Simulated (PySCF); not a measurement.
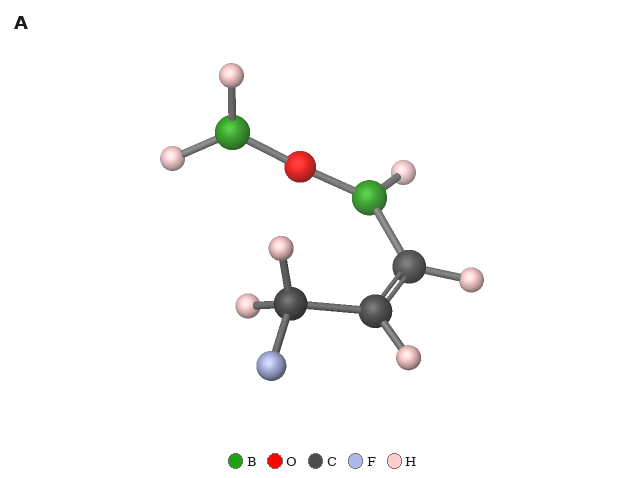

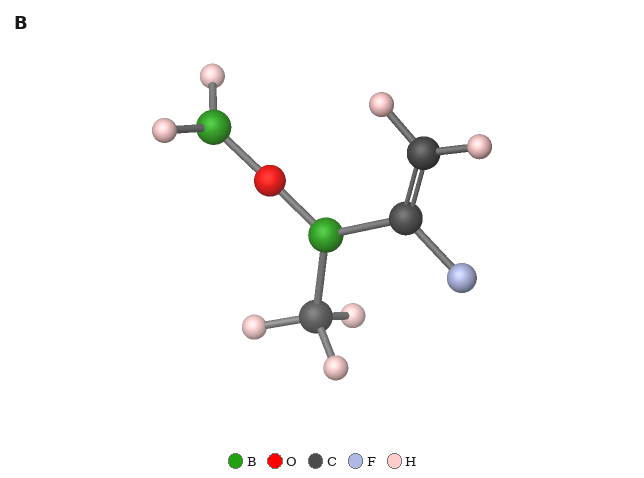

2 stationary structures of one formula. Geometries: GFN2-xTB. Electronic energies: CAM-B3LYP/def2-SVPD (PySCF 2.14.0), without zero-point energy. No frequency run is at hand to confirm each as a minimum. Each is one conformer, not always the lowest.

**Are they conformers, stereoisomers or constitutional isomers?**

They are constitutional isomers of C3H7B2FO: A `BOB/C=C\CF`, B `BOB(C)C(=C)F`.

**Which structure is the most stable?**

B is lowest; A lies 0.665 eV above it.

The geometry is semi-empirical. Around B such bond lengths and angles can be off by a tenth of an ångström or more and by several degrees, and values that hang on the shape move with them.

Run times: of two timed runs behind this (TDDFT CAM-B3LYP/def2-SVPD; inputs of 14 atoms), the shorter took 57 s of wall time and the longer 64 s, on one thread of Arm Neoverse N1. The hosts were shared with other jobs, which can slow a run.
